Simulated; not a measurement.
# Os/BeO/Ir: predicting the conductance of a thicker barrier

**Method.** Plane waves with PAW datasets, PBE. Interfaces are relaxed in a short slab (with D3(BJ) where the barrier is layered), set between ideal electrode layers that go on as semi-infinite leads, and the zero-bias conductance G at 300 K comes from T(E) on a typed mesh. The error is the largest of the program's estimates from energy step, mesh, the leads' potential steps and neutrality; its separate bound for narrow resonances between the energies solved isn't counted and can be far larger. The lower electrode is Os (hcp 0001), the upper Ir (fcc 111) and the barrier BeO (wurtzite 0001), on a net of side 2.73 Å; d is the distance between the electrodes' last planes.

The runs shown:

| planes in the barrier | d (Å) | G (S/m²) | error (%) | lead step (meV) |
| --- | --- | --- | --- | --- |
| 4 | 7.34 | 9.01e12 | 76 | 46 |
| 8 | 11.74 | 4.01e10 | 73 | 46 |

Task: A further run has 12 planes, d = 16.14 Å. Fit G ∝ exp(−βd) to the rows shown and predict its conductance.

A: Through two points, β = ln(9.01e12 / 4.01e10) / (11.74 − 7.34) = 5.42 / 4.40 = 1.231 Å⁻¹. From the last point shown, G = 4.01e10 × exp(−1.231 × 4.40) = 1.78e8 S/m².

What the calculation gave: The run gave 9.93e7 S/m², with an error estimate of 84 % and a lead step of 46 meV. The prediction is 1.79 times that, too high by 79 %. That lies within the runs' own error estimates, carried through the fit.

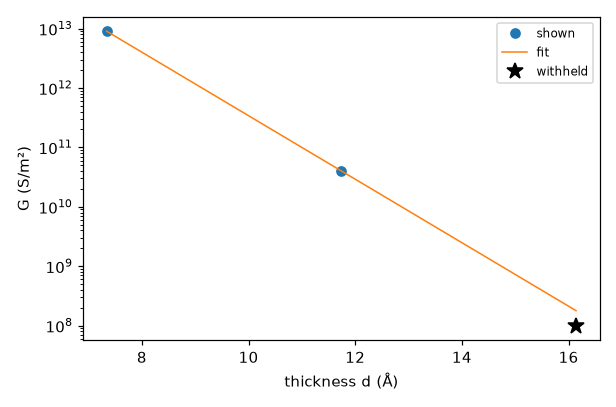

Fit and withheld run.

**Limits.** The interfaces are ideal, one cell wide, strained to a common net and relaxed from one registry with their symmetry kept. PBE's gaps are too small, so true decay constants are likely larger where the Fermi level lies deep in a gap. No spin-orbit coupling, phonons, disorder or image charges enter. The rows shown are chosen by tests on error estimates (under 100 to 120 %), lead steps (under 150 meV, though the program warns over 25), intact interfaces and, for fits, a steady trend in the rows shown; the data set holds 414 series of this kind, and not all pass.

Wall times in the study that this comes from, which may hold more runs than are used here (PBE, cutoff 420 eV), all on 4 threads of Intel Xeon at 2.50GHz (Skylake/Cascade Lake), shared host:

| run | formula | atoms | k-mesh | wall time |
| --- | --- | --- | --- | --- |
| cell relaxation | Os | 2 | 18×18×7 | 9.8 s |
| cell relaxation | Ir | 3 | 18×18×5 | 20 s |
| relaxation of atoms | BeIrOsO | 16 | 12×12×1 | 91 s |
| SCF and transmission | Be2Ir8Os11O2 | 23 | 12×12×1 | 5.6 min |
| SCF and transmission | Be4Ir8Os11O4 | 27 | 12×12×1 | 5.6 min |
| SCF and transmission | Be6Ir8Os11O6 | 31 | 12×12×1 | 8.7 min |
